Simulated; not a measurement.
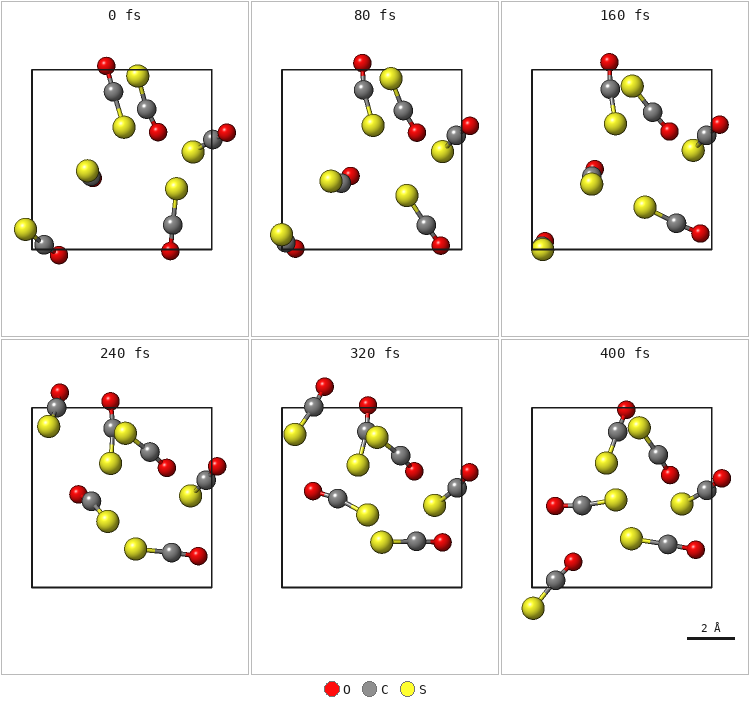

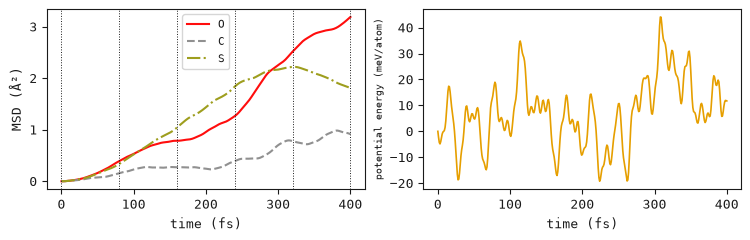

Molecular dynamics of a periodic cell with 6 OCS at 1.335 g/cm³, 400 fs long. It starts from the last geometry of an earlier run, with fresh velocities. Frames and the history of the run. The picture is a ball-and-stick view of the simulation cell, seen along the a axis. Atoms that leave the cell re-enter on the other side.

Theory: DFT PBE, scalar-relativistic, plane waves, PAW. Settings: plane-wave cutoff 420 eV; k-point mesh 1 × 1 × 1; Fermi-Dirac smearing 0.02 eV; Nosé-Hoover thermostat (NVT); set temperature 700 K; time step 1 fs; thermostat time 200.0 fs.

Q: Describe the run.

A: In the second half of the run the atoms are, in the root-mean-square, this far from where they began (common drift taken out): O 1.46 Å, S 1.40 Å, C 0.79 Å. The heavy atoms stay within a fraction of a molecule's size of their starting places; so short a run doesn't tell a liquid from a solid. The mean temperature in the second half is 671 K (standard deviation 111 K). The potential energy is still drifting at the end, so the run hasn't reached equilibrium. The potential energy in the second half lies on average 9.9 meV per atom above the first frame.

Limits of the set-up: the periodic images lie only 7.7 Å apart, so the values are limited by the cell's size.

Timing: the PBE dynamics run behind this (18 atoms in its input) needed 15 min of wall time on one thread of Arm Neoverse V1, with a peak memory of 0.45 GiB. Command: `dft run input.yaml --threads 1 --pin off --max-ram 3072MiB --backend cpu --events-out ev --progress --plain --runs-dir out`. The host was shared, and the program was a development build.
